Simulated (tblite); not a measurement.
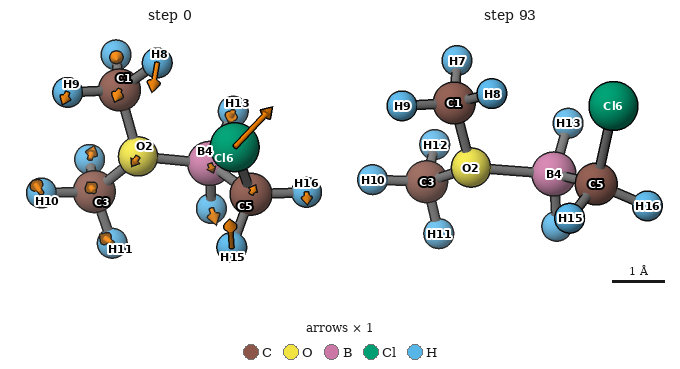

The structure of C3H10BClO before (left) and after (right) a relaxation, at one scale. The orange arrows give the displacements, at their true length.

Style: ball-and-stick. Shown at a tilt.

All numbers below come from tblite, GFN2-xTB geometry optimisation, gas phase. 

Question: Describe what moved and what it gained.

Answer: The atom that moves furthest after the best rigid fit is the Cl atom (1.19 Å). Largest moves by element: Cl 1.19 Å, H 0.85 Å, C 0.39 Å, O 0.26 Å, B 0.22 Å. Near-neighbour distances that change, for instance: B–O 1.450 → 1.653 Å, C–H 1.136 → 1.094 Å, C–Cl 1.757 → 1.799 Å, C–O 1.374 → 1.416 Å. Bond angles that change, for instance: O–C–H 115.5° → 107.6°, B–C–H 106.3° → 112.7°, Cl–C–H 110.6° → 104.5°. Among other motions, groups turn about B–O by about 30°, B–C by about 30°. The energy falls by 76.7 kJ/mol in 93 geometry steps. The run took 0.53 s on 1 thread of Intel(R) Xeon(R) Platinum 8559C, on a shared host.
